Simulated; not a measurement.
# Layer-resolved density of states of 16 layers of CaO(110)

The density of states of 16 layers of CaO(110), projected onto the atoms of each layer (PBEsol, 8 × 6 k-points in the plane). Symbols along the top name the layers, the dashed line is the valence edge. The brightest or darkest 1 % of values share one colour.

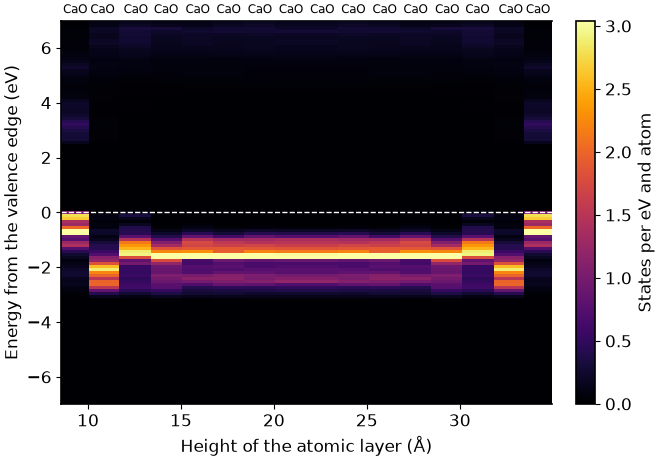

On this mesh of k-points the gap is 2.42 eV, and no layer has states in it.

Values given without a source come from calculations.

The run (SCF and DOS, PBEsol, CaO, 32 atoms, k-mesh 8×6×1, cutoff 420 eV) took 2.4 min on 4 threads of Arm Neoverse V1, shared host.
